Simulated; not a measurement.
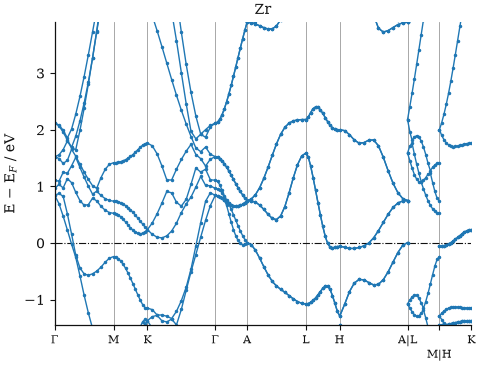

Describe the figure.

Band structure of Zr, space group P6_3/mmc, 2 atoms in the cell, hcp type. DFT PBE, scalar-relativistic, plane waves, PAW, no spin polarisation, 16×16×8 k mesh, Gaussian smearing of 0.05 eV. Energies are counted from the Fermi level.

A metal: bands cross the Fermi level along this path. At H the nearest levels lie 0.06 eV below and 2.00 eV above the Fermi level.

Cost: a run of the PBE single point behind this (2 atoms in its input) took 2.8 s (wall time) on 8 threads (processor not recorded). The program was a development build.
